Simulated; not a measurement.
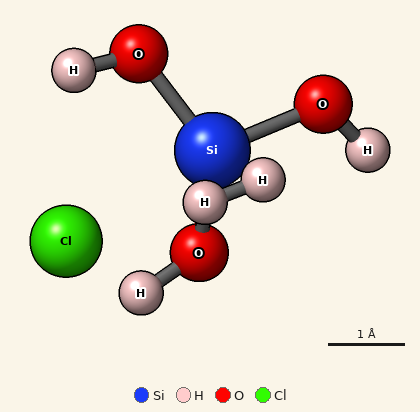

Fig. 1: The structure as given in the input (ball-and-stick view, seen at a tilt).

## Molecular dynamics of SiH₅ClO₃ (part 1 of 3)

- system: SiH₅ClO₃
- method: RKS r2SCANh-D4/6-31G*

It belongs to a series of runs on one base structure; here: dynamics from the highest image of the converged band.

### Output
```
Engine: dft, aarch64-unknown-linux-gnu
Functional definition: r2SCANh
  parameter a = 0.1
  parameter k0 = 0.174
  parameter k1 = 0.065
  parameter a1 = 4.9479
  exchange = (1 - a)*r2scan_x(k0 = k0, k1 = k1, a1 = a1) + a*exact_x
  correlation = r2scan_c
936 factors; integrals over basis functions are off by at most 4.0e-4 eV
mean field evaluation 1: about -26608.9807 eV, gradient 7.7e1 eV
mean field evaluation 2: about -26592.5837 eV, gradient 1.2e2 eV
mean field evaluation 4: about -26618.9066 eV, gradient 3.7e0 eV
mean field evaluation 8: about -26618.9490 eV, gradient 1.1e-1 eV
mean field evaluation 16: about -26618.9491 eV, gradient 4.7e-5 eV
mean field -26618.94907172 eV, -978.2283354140 hartree, gradient 4.7e-5 eV, S^2 0.000000; 0 other end points of the search recorded, 0 dependent functions left out
the calculation of the forces begins
reference -26618.94908004 eV, -978.2283357197 hartree; 30, 30 occupied and 63, 63 virtual orbitals, 936 factors
md step     0: t =     0.00 fs  T =   300.0 K  F+E_penalty+E_count = -26619.00588919 eV  E_kin = 0.310224 eV  conserved = -26618.69566519 eV  (25 SCF iters)
these checks for a lower state are left out or cut short: starts, cluster_reference, orbital_swaps, neighbouring_geometries, increment
936 factors; integrals over basis functions are off by at most 4.1e-4 eV
mean field -26618.93673135 eV, -978.2278819136 hartree, gradient 7.5e-6 eV, S^2 0.000000; 0 other end points of the search recorded, 0 dependent functions left out
the calculation of the forces begins
reference -26618.93673967 eV, -978.2278822195 hartree; 30, 30 occupied and 63, 63 virtual orbitals, 936 factors
md step     1: t =     0.50 fs  T =   288.3 K  F+E_penalty+E_count = -26618.99350547 eV  E_kin = 0.298089 eV  conserved = -26618.69541690 eV  (28 SCF iters)
[... from here on the SCF iterations and repeated set-up lines of each step are left out, up to the last step ...]
md step     2: t =     1.00 fs  T =   258.1 K  F+E_penalty+E_count = -26618.96138655 eV  E_kin = 0.266936 eV  conserved = -26618.69445078 eV  (29 SCF iters)
md step     3: t =     1.50 fs  T =   223.9 K  F+E_penalty+E_count = -26618.92479126 eV  E_kin = 0.231530 eV  conserved = -26618.69326101 eV  (30 SCF iters)
md step     4: t =     2.00 fs  T =   202.3 K  F+E_penalty+E_count = -26618.90189640 eV  E_kin = 0.209232 eV  conserved = -26618.69266457 eV  (30 SCF iters)
md step     5: t =     2.50 fs  T =   201.8 K  F+E_penalty+E_count = -26618.90171851 eV  E_kin = 0.208630 eV  conserved = -26618.69308852 eV  (29 SCF iters)
md step     6: t =     3.00 fs  T =   216.4 K  F+E_penalty+E_count = -26618.91793821 eV  E_kin = 0.223803 eV  conserved = -26618.69413543 eV  (29 SCF iters)
md step     7: t =     3.50 fs  T =   231.6 K  F+E_penalty+E_count = -26618.93456336 eV  E_kin = 0.239531 eV  conserved = -26618.69503280 eV  (28 SCF iters)
md step     8: t =     4.00 fs  T =   234.0 K  F+E_penalty+E_count = -26618.93733084 eV  E_kin = 0.242013 eV  conserved = -26618.69531809 eV  (28 SCF iters)
md step     9: t =     4.50 fs  T =   218.6 K  F+E_penalty+E_count = -26618.92105649 eV  E_kin = 0.226050 eV  conserved = -26618.69500614 eV  (28 SCF iters)
md step    10: t =     5.00 fs  T =   189.1 K  F+E_penalty+E_count = -26618.88994820 eV  E_kin = 0.195596 eV  conserved = -26618.69435235 eV  (29 SCF iters)
md step    11: t =     5.50 fs  T =   155.0 K  F+E_penalty+E_count = -26618.85390782 eV  E_kin = 0.160274 eV  conserved = -26618.69363431 eV  (29 SCF iters)
md step    12: t =     6.00 fs  T =   126.7 K  F+E_penalty+E_count = -26618.82412237 eV  E_kin = 0.131041 eV  conserved = -26618.69308125 eV  (29 SCF iters)
md step    13: t =     6.50 fs  T =   112.6 K  F+E_penalty+E_count = -26618.80927191 eV  E_kin = 0.116405 eV  conserved = -26618.69286729 eV  (23 SCF iters)
md step    14: t =     7.00 fs  T =   115.7 K  F+E_penalty+E_count = -26618.81268005 eV  E_kin = 0.119596 eV  conserved = -26618.69308402 eV  (24 SCF iters)
md step    15: t =     7.50 fs  T =   132.7 K  F+E_penalty+E_count = -26618.83089807 eV  E_kin = 0.137206 eV  conserved = -26618.69369200 eV  (29 SCF iters)
md step    16: t =     8.00 fs  T =   154.7 K  F+E_penalty+E_count = -26618.85444049 eV  E_kin = 0.159946 eV  conserved = -26618.69449402 eV  (30 SCF iters)
md step    17: t =     8.50 fs  T =   170.1 K  F+E_penalty+E_count = -26618.87102802 eV  E_kin = 0.175871 eV  conserved = -26618.69515719 eV  (26 SCF iters)
md step    18: t =     9.00 fs  T =   169.8 K  F+E_penalty+E_count = -26618.87088227 eV  E_kin = 0.175576 eV  conserved = -26618.69530604 eV  (28 SCF iters)
md step    19: t =     9.50 fs  T =   152.5 K  F+E_penalty+E_count = -26618.85242740 eV  E_kin = 0.157695 eV  conserved = -26618.69473282 eV  (28 SCF iters)
md step    20: t =    10.00 fs  T =   127.1 K  F+E_penalty+E_count = -26618.82506371 eV  E_kin = 0.131387 eV  conserved = -26618.69367645 eV  (30 SCF iters)
md step    21: t =    10.50 fs  T =   108.6 K  F+E_penalty+E_count = -26618.80510341 eV  E_kin = 0.112258 eV  conserved = -26618.69284548 eV  (29 SCF iters)
md step    22: t =    11.00 fs  T =   108.5 K  F+E_penalty+E_count = -26618.80511061 eV  E_kin = 0.112232 eV  conserved = -26618.69287818 eV  (29 SCF iters)
md step    23: t =    11.50 fs  T =   126.6 K  F+E_penalty+E_count = -26618.82462284 eV  E_kin = 0.130920 eV  conserved = -26618.69370284 eV  (29 SCF iters)
md step    24: t =    12.00 fs  T =   151.3 K  F+E_penalty+E_count = -26618.85111284 eV  E_kin = 0.156464 eV  conserved = -26618.69464869 eV  (29 SCF iters)
md step    25: t =    12.50 fs  T =   168.8 K  F+E_penalty+E_count = -26618.86971481 eV  E_kin = 0.174580 eV  conserved = -26618.69513485 eV  (29 SCF iters)
md step    26: t =    13.00 fs  T =   171.2 K  F+E_penalty+E_count = -26618.87212720 eV  E_kin = 0.177081 eV  conserved = -26618.69504609 eV  (29 SCF iters)
md step    27: t =    13.50 fs  T =   158.9 K  F+E_penalty+E_count = -26618.85892116 eV  E_kin = 0.164341 eV  conserved = -26618.69458006 eV  (29 SCF iters)
md step    28: t =    14.00 fs  T =   138.2 K  F+E_penalty+E_count = -26618.83691033 eV  E_kin = 0.142928 eV  conserved = -26618.69398229 eV  (29 SCF iters)
md step    29: t =    14.50 fs  T =   117.9 K  F+E_penalty+E_count = -26618.81535021 eV  E_kin = 0.121908 eV  conserved = -26618.69344187 eV  (29 SCF iters)
md step    30: t =    15.00 fs  T =   106.0 K  F+E_penalty+E_count = -26618.80276612 eV  E_kin = 0.109660 eV  conserved = -26618.69310592 eV  (25 SCF iters)
md step    31: t =    15.50 fs  T =   107.7 K  F+E_penalty+E_count = -26618.80444352 eV  E_kin = 0.111348 eV  conserved = -26618.69309557 eV  (25 SCF iters)
md step    32: t =    16.00 fs  T =   122.8 K  F+E_penalty+E_count = -26618.82049134 eV  E_kin = 0.127027 eV  conserved = -26618.69346464 eV  (29 SCF iters)
md step    33: t =    16.50 fs  T =   146.0 K  F+E_penalty+E_count = -26618.84510657 eV  E_kin = 0.150972 eV  conserved = -26618.69413419 eV  (29 SCF iters)
md step    34: t =    17.00 fs  T =   167.4 K  F+E_penalty+E_count = -26618.86799553 eV  E_kin = 0.173139 eV  conserved = -26618.69485697 eV  (30 SCF iters)
md step    35: t =    17.50 fs  T =   177.1 K  F+E_penalty+E_count = -26618.87837877 eV  E_kin = 0.183115 eV  conserved = -26618.69526332 eV  (28 SCF iters)
md step    36: t =    18.00 fs  T =   169.9 K  F+E_penalty+E_count = -26618.87071881 eV  E_kin = 0.175693 eV  conserved = -26618.69502566 eV  (26 SCF iters)
md step    37: t =    18.50 fs  T =   150.2 K  F+E_penalty+E_count = -26618.84945529 eV  E_kin = 0.155308 eV  conserved = -26618.69414699 eV  (29 SCF iters)
md step    38: t =    19.00 fs  T =   130.8 K  F+E_penalty+E_count = -26618.82846601 eV  E_kin = 0.135308 eV  conserved = -26618.69315835 eV  (28 SCF iters)
md step    39: t =    19.50 fs  T =   125.7 K  F+E_penalty+E_count = -26618.82284597 eV  E_kin = 0.130029 eV  conserved = -26618.69281654 eV  (29 SCF iters)
md step    40: t =    20.00 fs  T =   139.7 K  F+E_penalty+E_count = -26618.83782590 eV  E_kin = 0.144444 eV  conserved = -26618.69338141 eV  (29 SCF iters)
md step    41: t =    20.50 fs  T =   165.0 K  F+E_penalty+E_count = -26618.86500133 eV  E_kin = 0.170655 eV  conserved = -26618.69434637 eV  (28 SCF iters)
md step    42: t =    21.00 fs  T =   188.1 K  F+E_penalty+E_count = -26618.88955666 eV  E_kin = 0.194547 eV  conserved = -26618.69500919 eV  (28 SCF iters)
md step    43: t =    21.50 fs  T =   198.8 K  F+E_penalty+E_count = -26618.90067173 eV  E_kin = 0.205585 eV  conserved = -26618.69508652 eV  (28 SCF iters)
md step    44: t =    22.00 fs  T =   194.9 K  F+E_penalty+E_count = -26618.89625261 eV  E_kin = 0.201520 eV  conserved = -26618.69473256 eV  (28 SCF iters)
md step    45: t =    22.50 fs  T =   180.8 K  F+E_penalty+E_count = -26618.88113588 eV  E_kin = 0.186913 eV  conserved = -26618.69422307 eV  (29 SCF iters)
md step    46: t =    23.00 fs  T =   163.7 K  F+E_penalty+E_count = -26618.86304760 eV  E_kin = 0.169303 eV  conserved = -26618.69374496 eV  (29 SCF iters)
md step    47: t =    23.50 fs  T =   151.0 K  F+E_penalty+E_count = -26618.84953628 eV  E_kin = 0.156142 eV  conserved = -26618.69339424 eV  (29 SCF iters)
md step    48: t =    24.00 fs  T =   147.9 K  F+E_penalty+E_count = -26618.84619049 eV  E_kin = 0.152939 eV  conserved = -26618.69325180 eV  (30 SCF iters)
md step    49: t =    24.50 fs  T =   156.5 K  F+E_penalty+E_count = -26618.85521749 eV  E_kin = 0.161813 eV  conserved = -26618.69340458 eV  (29 SCF iters)
md step    50: t =    25.00 fs  T =   174.3 K  F+E_penalty+E_count = -26618.87414604 eV  E_kin = 0.180267 eV  conserved = -26618.69387937 eV  (30 SCF iters)
md step    51: t =    25.50 fs  T =   194.4 K  F+E_penalty+E_count = -26618.89560935 eV  E_kin = 0.201058 eV  conserved = -26618.69455096 eV  (29 SCF iters)
md step    52: t =    26.00 fs  T =   207.3 K  F+E_penalty+E_count = -26618.90950549 eV  E_kin = 0.214395 eV  conserved = -26618.69511081 eV  (28 SCF iters)
md step    53: t =    26.50 fs  T =   205.7 K  F+E_penalty+E_count = -26618.90785517 eV  E_kin = 0.212684 eV  conserved = -26618.69517137 eV  (28 SCF iters)
md step    54: t =    27.00 fs  T =   189.6 K  F+E_penalty+E_count = -26618.89056020 eV  E_kin = 0.196019 eV  conserved = -26618.69454109 eV  (28 SCF iters)
md step    55: t =    27.50 fs  T =   168.6 K  F+E_penalty+E_count = -26618.86784248 eV  E_kin = 0.174308 eV  conserved = -26618.69353404 eV  (26 SCF iters)
md step    56: t =    28.00 fs  T =   156.9 K  F+E_penalty+E_count = -26618.85513385 eV  E_kin = 0.162237 eV  conserved = -26618.69289694 eV  (28 SCF iters)
md step    57: t =    28.50 fs  T =   163.3 K  F+E_penalty+E_count = -26618.86203508 eV  E_kin = 0.168889 eV  conserved = -26618.69314585 eV  (30 SCF iters)
md step    58: t =    29.00 fs  T =   184.6 K  F+E_penalty+E_count = -26618.88489329 eV  E_kin = 0.190884 eV  conserved = -26618.69400922 eV  (29 SCF iters)
md step    59: t =    29.50 fs  T =   208.7 K  F+E_penalty+E_count = -26618.91062457 eV  E_kin = 0.215861 eV  conserved = -26618.69476368 eV  (28 SCF iters)
md step    60: t =    30.00 fs  T =   224.6 K  F+E_penalty+E_count = -26618.92720916 eV  E_kin = 0.232233 eV  conserved = -26618.69497645 eV  (28 SCF iters)
md step    61: t =    30.50 fs  T =   228.0 K  F+E_penalty+E_count = -26618.93046314 eV  E_kin = 0.235737 eV  conserved = -26618.69472615 eV  (28 SCF iters)
md step    62: t =    31.00 fs  T =   221.6 K  F+E_penalty+E_count = -26618.92345560 eV  E_kin = 0.229158 eV  conserved = -26618.69429717 eV  (28 SCF iters)
md step    63: t =    31.50 fs  T =   211.4 K  F+E_penalty+E_count = -26618.91250633 eV  E_kin = 0.218624 eV  conserved = -26618.69388271 eV  (30 SCF iters)
md step    64: t =    32.00 fs  T =   203.6 K  F+E_penalty+E_count = -26618.90410822 eV  E_kin = 0.210562 eV  conserved = -26618.69354655 eV  (29 SCF iters)
md step    65: t =    32.50 fs  T =   203.4 K  F+E_penalty+E_count = -26618.90363422 eV  E_kin = 0.210305 eV  conserved = -26618.69332874 eV  (29 SCF iters)
md step    66: t =    33.00 fs  T =   213.9 K  F+E_penalty+E_count = -26618.91449085 eV  E_kin = 0.221175 eV  conserved = -26618.69331624 eV  (29 SCF iters)
md step    67: t =    33.50 fs  T =   235.1 K  F+E_penalty+E_count = -26618.93675336 eV  E_kin = 0.243151 eV  conserved = -26618.69360283 eV  (30 SCF iters)
md step    68: t =    34.00 fs  T =   262.7 K  F+E_penalty+E_count = -26618.96585902 eV  E_kin = 0.271678 eV  conserved = -26618.69418063 eV  (29 SCF iters)
md step    69: t =    34.50 fs  T =   288.3 K  F+E_penalty+E_count = -26618.99297796 eV  E_kin = 0.298136 eV  conserved = -26618.69484151 eV  (28 SCF iters)
md step    70: t =    35.00 fs  T =   302.9 K  F+E_penalty+E_count = -26619.00839745 eV  E_kin = 0.313196 eV  conserved = -26618.69520148 eV  (28 SCF iters)
md step    71: t =    35.50 fs  T =   302.1 K  F+E_penalty+E_count = -26619.00734554 eV  E_kin = 0.312423 eV  conserved = -26618.69492238 eV  (28 SCF iters)
md step    72: t =    36.00 fs  T =   290.8 K  F+E_penalty+E_count = -26618.99475676 eV  E_kin = 0.300689 eV  conserved = -26618.69406823 eV  (30 SCF iters)
md step    73: t =    36.50 fs  T =   281.1 K  F+E_penalty+E_count = -26618.98387896 eV  E_kin = 0.290644 eV  conserved = -26618.69323449 eV  (28 SCF iters)
md step    74: t =    37.00 fs  T =   284.6 K  F+E_penalty+E_count = -26618.98733580 eV  E_kin = 0.294256 eV  conserved = -26618.69307952 eV  (30 SCF iters)
md step    75: t =    37.50 fs  T =   303.6 K  F+E_penalty+E_count = -26619.00758740 eV  E_kin = 0.313937 eV  conserved = -26618.69365001 eV  (30 SCF iters)
md step    76: t =    38.00 fs  T =   330.5 K  F+E_penalty+E_count = -26619.03612163 eV  E_kin = 0.341721 eV  conserved = -26618.69440106 eV  (29 SCF iters)
md step    77: t =    38.50 fs  T =   354.3 K  F+E_penalty+E_count = -26619.06118354 eV  E_kin = 0.366348 eV  conserved = -26618.69483590 eV  (30 SCF iters)
md step    78: t =    39.00 fs  T =   367.9 K  F+E_penalty+E_count = -26619.07531142 eV  E_kin = 0.380455 eV  conserved = -26618.69485636 eV  (30 SCF iters)
md step    79: t =    39.50 fs  T =   370.2 K  F+E_penalty+E_count = -26619.07738384 eV  E_kin = 0.382788 eV  conserved = -26618.69459567 eV  (29 SCF iters)
md step    80: t =    40.00 fs  T =   364.4 K  F+E_penalty+E_count = -26619.07097970 eV  E_kin = 0.376784 eV  conserved = -26618.69419605 eV  (29 SCF iters)
md step    81: t =    40.50 fs  T =   356.3 K  F+E_penalty+E_count = -26619.06220907 eV  E_kin = 0.368449 eV  conserved = -26618.69375974 eV  (30 SCF iters)
md step    82: t =    41.00 fs  T =   352.5 K  F+E_penalty+E_count = -26619.05794866 eV  E_kin = 0.364561 eV  conserved = -26618.69338814 eV  (30 SCF iters)
md step    83: t =    41.50 fs  T =   358.6 K  F+E_penalty+E_count = -26619.06407388 eV  E_kin = 0.370870 eV  conserved = -26618.69320394 eV  (30 SCF iters)
md step    84: t =    42.00 fs  T =   377.3 K  F+E_penalty+E_count = -26619.08344115 eV  E_kin = 0.390113 eV  conserved = -26618.69332795 eV  (31 SCF iters)
md step    85: t =    42.50 fs  T =   406.4 K  F+E_penalty+E_count = -26619.11403473 eV  E_kin = 0.420225 eV  conserved = -26618.69380976 eV  (29 SCF iters)
md step    86: t =    43.00 fs  T =   438.9 K  F+E_penalty+E_count = -26619.14838148 eV  E_kin = 0.453853 eV  conserved = -26618.69452852 eV  (29 SCF iters)
md step    87: t =    43.50 fs  T =   464.7 K  F+E_penalty+E_count = -26619.17566731 eV  E_kin = 0.480526 eV  conserved = -26618.69514163 eV  (28 SCF iters)
md step    88: t =    44.00 fs  T =   475.7 K  F+E_penalty+E_count = -26619.18710841 eV  E_kin = 0.491904 eV  conserved = -26618.69520491 eV  (28 SCF iters)
md step    89: t =    44.50 fs  T =   471.9 K  F+E_penalty+E_count = -26619.18249708 eV  E_kin = 0.487980 eV  conserved = -26618.69451690 eV  (28 SCF iters)
md step    90: t =    45.00 fs  T =   463.5 K  F+E_penalty+E_count = -26619.17276410 eV  E_kin = 0.479310 eV  conserved = -26618.69345433 eV  (29 SCF iters)
md step    91: t =    45.50 fs  T =   465.4 K  F+E_penalty+E_count = -26619.17403624 eV  E_kin = 0.481225 eV  conserved = -26618.69281112 eV  (28 SCF iters)
md step    92: t =    46.00 fs  T =   486.3 K  F+E_penalty+E_count = -26619.19596615 eV  E_kin = 0.502888 eV  conserved = -26618.69307828 eV  (28 SCF iters)
md step    93: t =    46.50 fs  T =   522.8 K  F+E_penalty+E_count = -26619.23458527 eV  E_kin = 0.540613 eV  conserved = -26618.69397220 eV  (28 SCF iters)
```

The r2SCANh-D4/6-31G* dynamics run behind this (10 atoms in its input) took 12 min on 2 threads of Arm Neoverse V1, with a peak memory of 0.22 GiB. Command: `dft run input.yaml --threads 2 --pin off --max-ram 3072MiB --backend cpu --events-out ev --progress --plain --runs-dir out`. The host was shared with other jobs. The program was a development build.
